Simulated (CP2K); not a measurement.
**C4H6OSi (SMILES O=C1C/C1=C/[SiH3]) at GFN2-xTB**

Aim: the vertical electron affinity of C4H6OSi at GFN2-xTB, from 2 runs. 

The results are computed with CP2K 2026.2.

4 further runs of the same task are left out: 4 set aside as unsound or not needed.

## Step 1: Starting point

C4H6OSi: 12 atoms, total charge 0, spin state singlet. As SMILES, `O=C1C/C1=C/[SiH3]`. Geometry: a rough force-field guess.

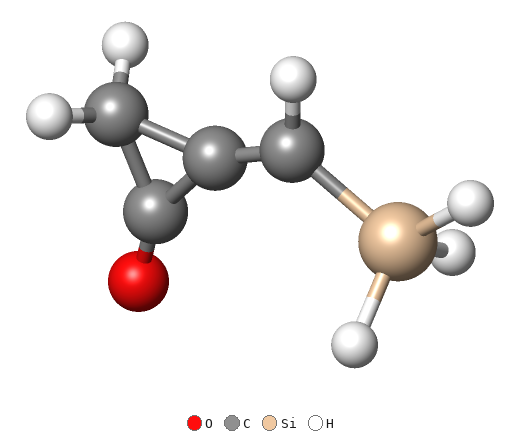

The structure, seen from a chosen angle (oxygen red, carbon grey, silicon light orange, hydrogen white).

## Step 2: Energy and gradient at GFN2-xTB

Contents of molecule.xyz:

```xyz
12

O     -2.550700    -0.893700     0.357700
C     -1.636700    -0.252500     0.670400
C     -1.129900     0.613700     1.684600
C     -0.242300     0.212700     0.527900
C      0.849100     0.290800    -0.094400
Si     1.250600    -0.508900    -1.657600
H     -0.824000     0.152300     2.645000
H     -1.417600     1.645900     1.709600
H      1.648500     0.909300     0.393800
H      1.137000    -1.994000    -1.483900
H      0.328200    -0.049600    -2.703000
H      2.664800    -0.181300    -2.016100
```

Contents of run.inp:

```
&GLOBAL
  PROJECT run
  RUN_TYPE ENERGY_FORCE
  PRINT_LEVEL MEDIUM
&END GLOBAL

&FORCE_EVAL
  METHOD QS
  &DFT
    CHARGE 0
    MULTIPLICITY 1
    # Quickstep
    &QS
      METHOD XTB
      EPS_DEFAULT 1.0E-10
      &XTB
        GFN_TYPE TBLITE
        &TBLITE
          METHOD GFN2
        &END TBLITE
        CHECK_ATOMIC_CHARGES F
      &END XTB
    &END QS
    # cluster boundary conditions
    &POISSON
      PERIODIC NONE
      POISSON_SOLVER ANALYTIC
    &END POISSON
    # SCF settings
    &SCF
      SCF_GUESS ATOMIC
      EPS_SCF 1.0E-06
      MAX_SCF 150
      ADDED_MOS 4
      &DIAGONALIZATION
        ALGORITHM STANDARD
      &END DIAGONALIZATION
      &MIXING
        METHOD DIRECT_P_MIXING
        ALPHA 0.4
      &END MIXING
    &END SCF
    &PRINT
      &MOMENTS
        PERIODIC F
        REFERENCE COM
        MAX_MOMENT 1
      &END MOMENTS
      &MO ON
        ENERGIES T
        OCCUPATION_NUMBERS T
        NDIGITS 6
        &EACH
          QS_SCF 0
        &END EACH
        ADD_LAST NUMERIC
      &END MO
      &HIRSHFELD OFF
      &END HIRSHFELD
    &END PRINT
  &END DFT
  &SUBSYS
    # box in angstrom
    &CELL
      ABC [angstrom] 13.2 11.6 13.3
      PERIODIC NONE
    &END CELL
    &TOPOLOGY
      COORD_FILE_NAME molecule.xyz
      COORD_FILE_FORMAT XYZ
      &CENTER_COORDINATES
      &END CENTER_COORDINATES
    &END TOPOLOGY
  &END SUBSYS
  # extra output
  &PRINT
    &FORCES ON
    &END FORCES
  &END PRINT
&END FORCE_EVAL
```

On the command line:

```sh
$ OMP_NUM_THREADS=1 cp2k.psmp -i run.inp > run.out 2>&1
```

Log:

```text
CP2K| version string:                                       CP2K version 2026.2
[...]
 GLOBAL| Method name                                                        CP2K
[...]
 GLOBAL| Run type                                                   ENERGY_FORCE
[...]
                             - Atoms:                                         12
[...]
                             - Spherical basis functions:                     35
[...]
 Number of electrons:                                                         32
[...]
  *** SCF run converged in    18 steps ***
[...]
  Fermi energy:                                                -0.31543041760033
[...]
 TB_DIPOLE| Moment [Debye]          2.11640917       1.09617991      -0.00176077
 TB_DIPOLE| Derivative [a.u.]       0.00000000       0.00000000       0.00000000
[...]
 ENERGY| Total FORCE_EVAL ( QS ) energy [hartree]            -17.300255786522634
 FORCES| Atomic forces [hartree/bohr]
 FORCES|   Atom     x               y               z               |f|
 FORCES|      1 -4.90919215E-02 -3.85192034E-02 -2.63738997E-02   6.77445819E-02
 FORCES|      2  5.66033578E-02  2.02175303E-02 -2.46498987E-03   6.01561703E-02
 FORCES|      3  3.37351855E-02  1.12535433E-02  3.26839281E-02   4.83005604E-02
 FORCES|      4 -1.06109943E-01 -1.58304193E-02  3.71964365E-02   1.13549536E-01
 FORCES|      5  7.55682699E-02  3.53184280E-02  7.97022205E-03   8.37942672E-02
 FORCES|      6  1.72818867E-02 -3.07224313E-02 -4.21839362E-02   5.49728648E-02
 FORCES|      7 -9.23525448E-03  1.10433530E-02 -7.05409787E-03   1.60314025E-02
 FORCES|      8 -3.17158329E-03  5.71255874E-03  6.97757556E-03   9.55922741E-03
 FORCES|      9 -8.32823024E-03 -7.20152487E-03 -7.89322650E-03   1.35471179E-02
 FORCES|     10  6.17792123E-04  1.06281918E-02 -1.90758543E-03   1.08156836E-02
 FORCES|     11  1.54677683E-03 -5.53901844E-04  8.83384340E-04   1.86539371E-03
 FORCES|     12 -9.41633618E-03 -1.34612457E-03  2.16618898E-03   9.75560419E-03
 FORCES| Sum     1.64798730E-16  1.31405303E-16  1.77375475E-16
[...]
```

It took 0.3 s on 1 thread of Arm Neoverse V1, shared host.

## Step 3: The doublet anion, same level

molecule.xyz is that of step 2.

Contents of molecule.inp:

```
&GLOBAL
 PROJECT_NAME molecule
 RUN_TYPE ENERGY_FORCE
 PRINT_LEVEL MEDIUM
&END GLOBAL
&FORCE_EVAL
 METHOD QUICKSTEP
 &DFT
  CHARGE -1
  MULTIPLICITY 2
  SPIN_POLARIZED T
  &QS
   METHOD XTB
   EPS_DEFAULT 1.0E-10
   &XTB
    GFN_TYPE TBLITE
    &TBLITE
     METHOD GFN2
    &END TBLITE
    CHECK_ATOMIC_CHARGES F
   &END XTB
  &END QS
  ! no periodic images
  &POISSON
   PERIODIC NONE
   POISSON_SOLVER ANALYTIC
  &END POISSON
  &SCF
   SCF_GUESS ATOMIC
   EPS_SCF 1.0E-06
   MAX_SCF 150
   ADDED_MOS 4
   &DIAGONALIZATION
    ALGORITHM STANDARD
   &END DIAGONALIZATION
   &MIXING
    METHOD DIRECT_P_MIXING
    ALPHA 0.4
   &END MIXING
  &END SCF
  ! extra output
  &PRINT
   &MOMENTS
    PERIODIC F
    REFERENCE COM
    MAX_MOMENT 1
   &END MOMENTS
   &MO ON
    ENERGIES T
    OCCUPATION_NUMBERS T
    NDIGITS 6
    &EACH
     QS_SCF 0
    &END EACH
    ADD_LAST NUMERIC
   &END MO
   &HIRSHFELD OFF
   &END HIRSHFELD
  &END PRINT
 &END DFT
 ! structure
 &SUBSYS
  &CELL
   ABC [angstrom] 13.2 11.6 13.3
   PERIODIC NONE
  &END CELL
  &TOPOLOGY
   COORD_FILE_NAME molecule.xyz
   COORD_FILE_FORMAT XYZ
   &CENTER_COORDINATES
   &END CENTER_COORDINATES
  &END TOPOLOGY
 &END SUBSYS
 &PRINT
  &FORCES ON
  &END FORCES
 &END PRINT
&END FORCE_EVAL
```

On the command line:

```sh
$ OMP_NUM_THREADS=1 cp2k.psmp -i molecule.inp -o molecule.out
```

Log:

```text
CP2K| version string:                                       CP2K version 2026.2
[...]
 GLOBAL| Method name                                                        CP2K
[...]
 GLOBAL| Run type                                                   ENERGY_FORCE
[...]
                             - Atoms:                                         12
[...]
                             - Spherical basis functions:                     35
[...]
 Number of electrons:                                                         17
[...]
  *** SCF run converged in    23 steps ***
[...]
  Fermi energy:                                                -0.06284204632336
[...]
 TB_DIPOLE| Moment [Debye]          1.71288657       0.76009659      -0.46321947
 TB_DIPOLE| Derivative [a.u.]       0.00000000       0.00000000       0.00000000
[...]
 ENERGY| Total FORCE_EVAL ( QS ) energy [hartree]            -17.474557461363602
 FORCES| Atomic forces [hartree/bohr]
 FORCES|   Atom     x               y               z               |f|
 FORCES|      1 -1.15921950E-01 -8.31270396E-02 -4.50607173E-02   1.49594356E-01
 FORCES|      2  1.56269743E-01  7.07085214E-02  1.12249127E-03   1.71526055E-01
 FORCES|      3  3.40279084E-02  1.22351464E-02  3.24482231E-02   4.85848180E-02
 FORCES|      4 -1.85971812E-01 -3.84285442E-02  5.76177122E-02   1.98449159E-01
 FORCES|      5  1.22622025E-01  2.88605472E-02 -3.59463874E-02   1.31000897E-01
 FORCES|      6  7.60868070E-03 -7.89448091E-03 -1.02178222E-03   1.10117614E-02
 FORCES|      7 -6.03199758E-03  1.14681832E-02  5.05637703E-03   1.39093914E-02
 FORCES|      8 -5.38501576E-03  1.47941130E-02  1.17342835E-02   1.96356203E-02
 FORCES|      9 -3.02472990E-03 -4.14313065E-03 -6.24664773E-03   8.08301493E-03
 FORCES|     10  8.10921585E-04  1.62421669E-03 -8.76918900E-03   8.95512978E-03
 FORCES|     11 -4.83999060E-04 -3.92862781E-03 -8.84028281E-03   9.68601939E-03
 FORCES|     12 -4.51977387E-03 -2.16890481E-03 -2.09408073E-03   5.43301740E-03
 FORCES| Sum    -2.99239800E-16 -1.40078921E-16 -9.19403442E-17
[...]
```

Run time: 0.36 s. Hardware: 1 thread of Arm Neoverse V1, shared host.

## Step 4: Outcome

Level: GFN2-xTB.

| quantity | value |
| --- | --- |
| singlet C4H6OSi: total energy | -17.30026 Eh |
| singlet C4H6OSi: dipole moment (from atomic charges alone) | 2.38 D |
| singlet C4H6OSi: HOMO energy | -10.15 eV |
| singlet C4H6OSi: LUMO energy | -7.71 eV |
| singlet C4H6OSi: HOMO–LUMO gap | 2.44 eV |
| singlet C4H6OSi: largest force on an atom | 5.839 eV/Å |
| doublet anion: total energy | -17.47456 Eh |
| doublet anion: HOMO energy (highest over α and β) | -1.82 eV |
| doublet anion: LUMO energy (lowest over α and β) | -1.60 eV |
| doublet anion: largest force on an atom | 10.205 eV/Å |
| vertical electron affinity (to the doublet anion) | 4.743 eV |

What this shows: At fixed nuclei the extra electron is bound by 4.74 eV (109 kcal/mol). The largest force (singlet C4H6OSi) is 5.84 eV/Å: the shape isn't a stationary point for this species at this level. A minimal valence basis can't be trusted even for the sign of an electron affinity. xTB total energies overstate such differences by several eV unless an empirical shift is taken off; none is applied here. The dipole (singlet C4H6OSi) comes from point charges on the atoms alone, without atomic dipoles, so it is partial.
